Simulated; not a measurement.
**MnAl2 (element-swapped structure): how the settings move a relaxation**

Question: which choices in the input matter for MnAl2 (element-swapped structure)?

Computed with an electronic-structure code (reference: DFT PBE, plane waves, PAW, scalar-relativistic, no spin polarisation, unless a step's input says otherwise).

### 1 Starting point

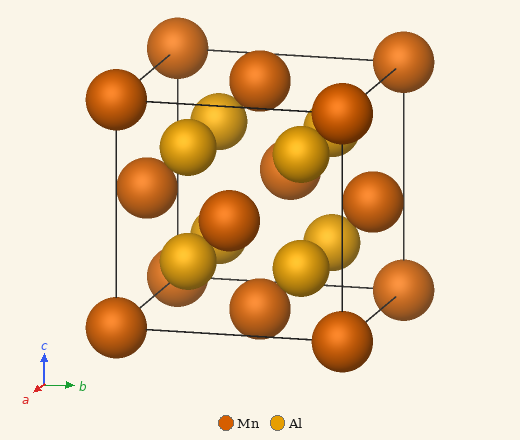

Start, viewed slightly off an axis; manganese orange, aluminium amber. Atoms on the faces are drawn again on the opposite ones. The cell drawn here is the conventional one.

Coordinates:

```cif
data_structure
_symmetry_space_group_name_H-M 'P 1'
_symmetry_Int_Tables_number 1
_cell_length_a 4.1393
_cell_length_b 4.1393
_cell_length_c 4.1393
_cell_angle_alpha 60.000
_cell_angle_beta 60.000
_cell_angle_gamma 60.000
_cell_volume 50.15
loop_
_atom_site_label
_atom_site_type_symbol
_atom_site_fract_x
_atom_site_fract_y
_atom_site_fract_z
_atom_site_occupancy
Mn1 Mn 0.00000 0.00000 0.00000 1
Al1 Al 0.25000 0.25000 0.25000 1
Al2 Al 0.75000 0.75000 0.75000 1
```

### 2 Baseline

The input, input.yaml:

```yaml
crystal:
  lattice:
    - [0.0, 2.926914, 2.926914]
    - [2.926914, 0.0, 2.926914]
    - [2.926914, 2.926914, 0.0]
  atoms:
    - { symbol: Mn, position: [0.0, 0.0, 0.0] }
    - { symbol: Al, position: [0.25, 0.25, 0.25] }
    - { symbol: Al, position: [0.75, 0.75, 0.75] }
  symmetry: { tolerance: 0.0003 }
kpoints:
  mp_grid: { grid: [5, 5, 5], shift: [0, 0, 0] }
magnetization:
  spin_polarized: false
scf:
  occupations: { method: gaussian, width: 0.0215 }
hamiltonian:
  pseudopotentials: { kind: paw }
  xc: pbe
basis:
  ecutwfc: 420
output:
  forces: true
  stress: true
  eigenvalues: true
  write_density: true
  write_potential: true
  elf: true
  volumetric_format: npy
relax:
  max_steps: 40
  cell: {}
```

Run with:

```sh
> dft run input.yaml --threads 1 --pin off --max-ram 2560MiB --backend cpu --events-out ev --progress --plain --runs-dir out
```

Log, shortened:

```text
Warning: RAYON_NUM_THREADS=1 ignored (pool sized by the plan → 1); use --threads N
[...]
Pseudopotentials: kind: paw
Pseudopotential: Mn, paw, valence charge 15, recommended cutoff 420 eV (normal), Mn.paw
Pseudopotential: Al, paw, valence charge 3, recommended cutoff 420 eV (normal), Al.paw
Functional definition: PBE
[...]
Crystal: 3 atoms, lattice volume = 50.149 Å³
Basis set: ecut = 420 eV, 941 PW (Γ), exchange–correlation on 60×60×60 points (8 copies of the dense FFT grid, shifted against one another)
Bands: 15, of which v1, the nominal top of the filled ones, is band 11 counted from 1 (10 counted from 0)
Symmetry: 48 space group operations
Space group: Fm-3m (ITA 225), of the structure as read, at distance tolerance 1.1e-3 Å
k-points: 10 of 125
[...]
SCF iter   1: F=—  HF=-4973.022026 eV  |F-HF|=—  |Δ(HF+E_count)|=         —  Δρ=1.87e-2  dr2=1.87e-1  ethr=1.77e-3  ⟨swp⟩=5.9  Hψ=800  notcnv=0
[...]
relax step   1: F+E_penalty+E_count = -4973.00673132 eV  Δ(F+E_penalty+E_count) = +0.000e0 eV  max|allowed force component| = 8.481e-18 eV/Å  Δτ_max = 0.0000 Å  P = -4.362 GPa  Ω = 50.149 Å³  (6 SCF iters, dr2 threshold 1.00e-7 eV, accepted)
[...]
relax step   4: F+E_penalty+E_count = -4973.03846818 eV  Δ(F+E_penalty+E_count) = +2.664e-6 eV  max|allowed force component| = 5.705e-17 eV/Å  Δτ_max = 0.0000 Å  P = -0.001 GPa  Ω = 47.946 Å³  energy of the carried Pulay correction = +5.965e-4 eV  (6 SCF iters, accepted)
[...]
SCF converged after 6 iterations
Free energy (F): -4973.037918 eV
[...]
E sigma→0 (E₀):  -4973.037000 eV
Entropy (-TS):   -0.001836 eV (-0.612 meV/atom)
Fermi energy:    8.882500 eV
[...]
--- Forces (eV/Å), atoms counted from 1 ---
  atom   1  Mn    -0.00000000    -0.00000000    -0.00000000
  atom   2  Al     0.00000000     0.00000000     0.00000000
  atom   3  Al    -0.00000000    -0.00000000    -0.00000000
[...]
--- Stress (GPa, compression-positive) ---
       -0.011856       0.000000       0.000000
        0.000000      -0.011856       0.000000
        0.000000       0.000000      -0.011856
  P = ⅓ Tr σ = -0.0119 GPa (-0.119 kbar)
--- Band table (eV; the first three rows and the last of 10) ---
  k-point 0: bands = ["-69.3244", "-38.1326", "-38.1326", "-38.1326", "-0.2986", "7.0449", "7.0449", "7.0449", "8.5222", "8.5222", "13.3354", "13.3354", "13.3354", "13.5170", "14.3217"]
[...]
--- Relaxed structure (4 steps of the walk, 4 accepted, 1 SCFs on fresh bases) ---
  F+E_penalty+E_count = -4973.03791791 eV   max|allowed force component| = 6.245e-17 eV/Å   (the final SCF, on the basis selected at the relaxed cell)
  cell:  # Å, volume = 47.9460 Å³
    - [1.387294651143838e-34, 2.883416538025477, 2.883416538025477]
    - [2.883416538025477, 4.251451039947257e-34, 2.883416538025477]
    - [2.883416538025477, 2.883416538025477, 2.35859994491456e-34]
  atoms:
    - { symbol: Mn, position: [6.168815765898945e-36, -2.9701705539513444e-36, 1.2794580847790397e-35] }
    - { symbol: Al, position: [0.25, 0.25, 0.25] }
    - { symbol: Al, position: [0.75, 0.75, 0.75] }
```

Run time: 3.4 s. Hardware: 1 thread of Arm Neoverse V2, shared host; peak memory 0.3 GiB.

### 3 Variant: mp_grid.grid [2, 2, 2], mp_grid.shift [0.5, 0.5, 0.5]

Edit input.yaml of step 2 so:

```diff
@@ -11,3 +11,3 @@
 kpoints:
-  mp_grid: { grid: [5, 5, 5], shift: [0, 0, 0] }
+  mp_grid: { grid: [2, 2, 2], shift: [0.5, 0.5, 0.5] }
 magnetization:
@@ -25,6 +25,2 @@
   eigenvalues: true
-  write_density: true
-  write_potential: true
-  elf: true
-  volumetric_format: npy
 relax:
```

Run with:

```sh
> dft run input.yaml --threads 1 --pin off --max-ram 2560MiB --backend cpu --events-out ev --progress --plain --runs-dir out
```

Log, shortened:

```text
Warning: crystal.symmetry: narrowed to the stabiliser of the k-point mesh — unitary ops 48 → 12; excluded 36 operations that carry a point of the 2×2×2 mesh (shift [0.5, 0.5, 0.5]) off the mesh (the run samples exactly the mesh kpoints.mp_grid names, as under crystal.symmetry.detect: [...]
Warning: RAYON_NUM_THREADS=1 ignored (pool sized by the plan → 1); use --threads N
[...]
Pseudopotentials: kind: paw
Pseudopotential: Mn, paw, valence charge 15, recommended cutoff 420 eV (normal), Mn.paw
Pseudopotential: Al, paw, valence charge 3, recommended cutoff 420 eV (normal), Al.paw
Functional definition: PBE
[...]
Crystal: 3 atoms, lattice volume = 50.149 Å³
Basis set: ecut = 420 eV, 941 PW (Γ), exchange–correlation on 60×60×60 points (8 copies of the dense FFT grid, shifted against one another)
Bands: 15, of which v1, the nominal top of the filled ones, is band 11 counted from 1 (10 counted from 0)
Symmetry: 12 space group operations
k-points: 2 of 8
[...]
  atom   3  Al    -0.00006908    -0.00006908    -0.00006908
[...]
--- Stress (GPa, compression-positive) ---
       -0.000519       0.000420       0.000420
        0.000420      -0.000519       0.000420
        0.000420       0.000420      -0.000519
  P = ⅓ Tr σ = -0.0005 GPa (-0.005 kbar)
--- Band table (eV) ---
  k-point 0: bands = ["-69.2529", "-38.1862", "-37.9914", "-37.9914", "0.7749", "6.3774", "7.2861", "7.2861", "8.5113", "8.5113", "10.4166", "11.8048", "11.8048", "13.5632", "14.4075"]
[...]
--- Relaxed structure (6 steps of the walk, 6 accepted, 2 SCFs on fresh bases) ---
  F+E_penalty+E_count = -4973.26912269 eV   max|allowed force component| = 6.908e-5 eV/Å   (the final SCF, on the basis selected at the relaxed cell)
  cell:  # Å, volume = 47.1471 Å³
    - [-0.18037931721379596, 2.7800196669707975, 2.7800196669707975]
    - [2.7800196669707975, -0.18037931721379594, 2.7800196669707975]
    - [2.7800196669707975, 2.7800196669707975, -0.18037931721379596]
  atoms:
    - { symbol: Mn, position: [-1.913862595384906e-19, 9.260625461539891e-20, 9.260625461539852e-20] }
    - { symbol: Al, position: [0.26143995138206266, 0.26143995138206266, 0.2614399513820626] }
    - { symbol: Al, position: [0.7385600486179373, 0.7385600486179373, 0.7385600486179373] }
```

Run time: 3.2 s. Hardware: 1 thread of Arm Neoverse V2, shared host; peak memory 0.28 GiB.

Changing the k-point mesh moves the energy by -77.1 meV/atom, and the final volume goes from 47.95 to 47.15 Å³. Sampling errors of the energy have no fixed sign. The relaxations can also end on different shapes, since the mesh sets the symmetry kept. The variant is not converged in its settings.

### 4 Variant: hubbard.sites [{species: Mn, l: d, u_eff: 4.0}], hubbard.double_counting fll

Edit input.yaml of step 2 so:

```diff
@@ -19,2 +19,3 @@
   xc: pbe
+  hubbard: { sites: [{ species: Mn, l: d, u_eff: 4.0 }], double_counting: fll }
 basis:
```

Run with:

```sh
> dft run input.yaml --threads 1 --pin off --max-ram 2560MiB --backend cpu --events-out ev --progress --plain --runs-dir out
```

Log, shortened:

```text
Warning: RAYON_NUM_THREADS=1 ignored (pool sized by the plan → 1); use --threads N
Mn: projections on atomic orbitals take those of the free atom [Ne] 3s2 3p6 3d5 4s2, of charge +0.00 (hamiltonian.pseudopotentials.projection_atoms); the dataset's partial waves leave at most 9.0e-7 of an orbital's norm unspanned inside its sphere
Al: projections on atomic orbitals take those of the free atom [Ne] 3s2 3p1, of charge +0.00 (hamiltonian.pseudopotentials.projection_atoms); the dataset's partial waves leave at most 3.3e-8 of an orbital's norm unspanned inside its sphere
[...]
Pseudopotentials: kind: paw
Pseudopotential: Mn, paw, valence charge 15, recommended cutoff 420 eV (normal), Mn.paw
Pseudopotential: Al, paw, valence charge 3, recommended cutoff 420 eV (normal), Al.paw
Functional definition: PBE
[...]
Crystal: 3 atoms, lattice volume = 50.149 Å³
[...]
        0.000000      -0.013683       0.000000
        0.000000       0.000000      -0.013683
  P = ⅓ Tr σ = -0.0137 GPa (-0.137 kbar)
--- Band table (eV; the first three rows and the last of 10) ---
  k-point 0: bands = ["-68.6999", "-37.5301", "-37.5301", "-37.5301", "-0.2616", "7.1246", "7.1246", "7.1246", "8.1358", "8.1358", "13.4625", "13.4625", "13.4625", "13.5955", "14.5196"]
[...]
Occupation matrices written to <dir>
--- Relaxed structure (4 steps of the walk, 4 accepted, 1 SCFs on fresh bases) ---
  F+E_penalty+E_count = -4968.30527915 eV   max|allowed force component| = 5.397e-17 eV/Å   (the final SCF, on the basis selected at the relaxed cell)
  cell:  # Å, volume = 47.6553 Å³
    - [3.725990799054899e-34, 2.8775787397635, 2.8775787397635]
    - [2.8775787397635, 4.920218619264804e-34, 2.8775787397635]
    - [2.8775787397635, 2.8775787397635, -2.7069163924757793e-35]
  atoms:
    - { symbol: Mn, position: [3.4256919033313794e-35, -2.63459840001934e-35, -1.386555580714785e-35] }
    - { symbol: Al, position: [0.25, 0.25, 0.25] }
    - { symbol: Al, position: [0.75, 0.75, 0.75] }
```

Caution: the run may have ended on a state that is not the lowest.

Wall time 5.6 s (1 thread of Arm Neoverse V2, shared host); peak memory 0.29 GiB.

Changing the Hubbard U moves the energy by +1.58 eV/atom, and the final volume goes from 47.95 to 47.66 Å³. The U term adds an energy of its own, so the shift says nothing about which run is better. Cost: 5.6 s against 3.4 s.

### 5 Changing settings: mixing.algorithm anderson, mixing.beta 0.5, hubbard.sites [{species: Mn, l: d, u_eff: 6.0}], hubbard.double_counting amf

Edit input.yaml of step 2 so:

```diff
@@ -16,2 +16,3 @@
   occupations: { method: gaussian, width: 0.0215 }
+  mixing: { algorithm: anderson, beta: 0.5 }
 hamiltonian:
@@ -19,2 +20,3 @@
   xc: pbe
+  hubbard: { sites: [{ species: Mn, l: d, u_eff: 6.0 }], double_counting: amf }
 basis:
```

Run with:

```sh
> dft run input.yaml --threads 1 --pin off --max-ram 2560MiB --backend cpu --events-out ev --progress --plain --runs-dir out
```

Log, shortened:

```text
Warning: RAYON_NUM_THREADS=1 ignored (pool sized by the plan → 1); use --threads N
Mn: projections on atomic orbitals take those of the free atom [Ne] 3s2 3p6 3d5 4s2, of charge +0.00 (hamiltonian.pseudopotentials.projection_atoms); the dataset's partial waves leave at most 9.0e-7 of an orbital's norm unspanned inside its sphere
Al: projections on atomic orbitals take those of the free atom [Ne] 3s2 3p1, of charge +0.00 (hamiltonian.pseudopotentials.projection_atoms); the dataset's partial waves leave at most 3.3e-8 of an orbital's norm unspanned inside its sphere
[...]
Pseudopotentials: kind: paw
Pseudopotential: Mn, paw, valence charge 15, recommended cutoff 420 eV (normal), Mn.paw
Pseudopotential: Al, paw, valence charge 3, recommended cutoff 420 eV (normal), Al.paw
Functional definition: PBE
[...]
Crystal: 3 atoms, lattice volume = 50.149 Å³
[...]
        0.000000       0.000000       0.033715
  P = ⅓ Tr σ = 0.0337 GPa (0.337 kbar)
--- Band table (eV; the first three rows and the last of 10) ---
  k-point 0: bands = ["-69.3769", "-38.1841", "-38.1841", "-38.1841", "-0.3268", "7.1035", "7.1035", "7.1035", "8.2667", "8.2667", "13.2801", "13.2801", "13.2801", "13.4204", "14.2938"]
[...]
Occupation matrices written to <dir>
--- Relaxed structure (3 steps of the walk, 3 accepted, 1 SCFs on fresh bases) ---
  F+E_penalty+E_count = -4973.00333561 eV   max|allowed force component| = 3.084e-17 eV/Å   (the final SCF, on the basis selected at the relaxed cell)
  cell:  # Å, volume = 48.1398 Å³
    - [-4.362912303166849e-34, 2.8872973780559135, 2.887297378055913]
    - [2.887297378055913, -3.343837896587731e-34, 2.887297378055913]
    - [2.887297378055913, 2.8872973780559135, -3.6304525734381076e-34]
  atoms:
    - { symbol: Mn, position: [1.6307378714482853e-35, -1.4422462786013733e-35, -6.368731091645668e-36] }
    - { symbol: Al, position: [0.24999999999999997, 0.25, 0.25] }
    - { symbol: Al, position: [0.7499999999999999, 0.7500000000000003, 0.7499999999999999] }
```

Run time: 4.4 s. Hardware: 1 thread of Arm Neoverse V2, shared host; peak memory 0.29 GiB.

Changing the mixing and Hubbard U moves the energy by +11.5 meV/atom, and the final volume goes from 47.95 to 48.14 Å³. The U term adds an energy of its own, so the shift says nothing about which run is better.

### 6 Changed: mp_grid.grid [4, 4, 4], eigensolver.kind davidson

Edit input.yaml of step 2 so:

```diff
@@ -11,3 +11,3 @@
 kpoints:
-  mp_grid: { grid: [5, 5, 5], shift: [0, 0, 0] }
+  mp_grid: { grid: [4, 4, 4], shift: [0, 0, 0] }
 magnetization:
@@ -16,2 +16,3 @@
   occupations: { method: gaussian, width: 0.0215 }
+  eigensolver: { kind: davidson }
 hamiltonian:
```

Run with:

```sh
> dft run input.yaml --threads 1 --pin off --max-ram 2560MiB --backend cpu --events-out ev --progress --plain --runs-dir out
```

Log, shortened:

```text
Warning: RAYON_NUM_THREADS=1 ignored (pool sized by the plan → 1); use --threads N
[...]
Pseudopotentials: kind: paw
Pseudopotential: Mn, paw, valence charge 15, recommended cutoff 420 eV (normal), Mn.paw
Pseudopotential: Al, paw, valence charge 3, recommended cutoff 420 eV (normal), Al.paw
Functional definition: PBE
[...]
Crystal: 3 atoms, lattice volume = 50.149 Å³
Basis set: ecut = 420 eV, 941 PW (Γ), exchange–correlation on 60×60×60 points (8 copies of the dense FFT grid, shifted against one another)
Bands: 15, of which v1, the nominal top of the filled ones, is band 11 counted from 1 (10 counted from 0)
Symmetry: 48 space group operations
Space group: Fm-3m (ITA 225), of the structure as read, at distance tolerance 1.1e-3 Å
k-points: 8 of 64
[...]
SCF iter   1: F=—  HF=-4973.127020 eV  |F-HF|=—  |Δ(HF+E_count)|=         —  Δρ=2.07e-2  dr2=2.23e-1  ethr=1.77e-3  ⟨swp⟩=8.1  Hψ=614  notcnv=0
[...]
        0.000000       0.000000      -0.016227
  P = ⅓ Tr σ = -0.0162 GPa (-0.162 kbar)
--- Band table (eV; the first three rows and the last of 8) ---
  k-point 0: bands = ["-69.3464", "-38.1533", "-38.1533", "-38.1533", "-0.2924", "7.0406", "7.0406", "7.0406", "8.5096", "8.5096", "13.3388", "13.3388", "13.3388", "13.5367", "14.3220"]
[...]
--- Relaxed structure (4 steps of the walk, 4 accepted, 1 SCFs on fresh bases) ---
  F+E_penalty+E_count = -4973.14055771 eV   max|allowed force component| = 4.086e-17 eV/Å   (the final SCF, on the basis selected at the relaxed cell)
  cell:  # Å, volume = 47.9372 Å³
    - [1.8152262867190538e-34, 2.8832411915962055, 2.8832411915962055]
    - [2.8832411915962055, 5.541217085773954e-34, 2.8832411915962055]
    - [2.8832411915962055, 2.8832411915962055, 2.388455640419808e-34]
  atoms:
    - { symbol: Mn, position: [1.4022632134520278e-35, -3.89263698561123e-35, -3.601331796666003e-35] }
    - { symbol: Al, position: [0.24999999999999997, 0.24999999999999997, 0.24999999999999997] }
    - { symbol: Al, position: [0.7499999999999999, 0.7499999999999999, 0.7499999999999999] }
```

Wall time 3.3 s (1 thread of Arm Neoverse V2, shared host); peak memory 0.28 GiB.

Changing the k-point mesh and solver moves the energy by -34.2 meV/atom. Sampling errors of the energy have no fixed sign. Of the settings changed, the mesh is the one that moves energies this far. The variant is not converged in its settings.

### 7 Comparison

```tsv
run	ending	energy change	pressure (GPa)	gap (eV)	force (eV/Å)	cycles	time
reference	converged	0	0.0	0.00	0.00	-	3.4 s
1: mp_grid.grid [2, 2, 2], mp_grid.shift [0.5, 0.5, 0.5]	converged	-77.1 meV/atom	0.0	0.00	0.00	-	3.2 s
2: hubbard.sites [{species: Mn, l: d, u_eff: 4.0}], hubbard.double_counting fll	converged	+1.58 eV/atom (U changed: no physical gain or loss)	0.0	0.00	0.00	-	5.6 s
3: mixing.algorithm anderson, mixing.beta 0.5, hubbard.sites [{species: Mn, l: d, u_eff: 6.0}], hubbard.double_counting amf	converged	+11.5 meV/atom (U changed: no physical gain or loss)	0.0	0.00	0.00	-	4.4 s
4: mp_grid.grid [4, 4, 4], eigensolver.kind davidson	converged	-34.2 meV/atom	0.0	0.00	0.00	-	3.3 s
```

Times don't compare one to one where runs were asked for different outputs or read a saved state (see the inputs); cycles may leave out searches for a lower state.

**Reading.** Of the converged runs whose energies compare with the reference's, «mp_grid.grid [2, 2, 2], mp_grid.shift [0.5, 0.5, 0.5]» moves the energy most (-77.1 meV/atom). A changed U is a change of model: its shifts are not errors of convergence. The reference has no spin polarisation; with Mn present, a magnetic state may lie lower.

The reference has limits of its own: its mesh is coarse for a cell with so small a gap or none.
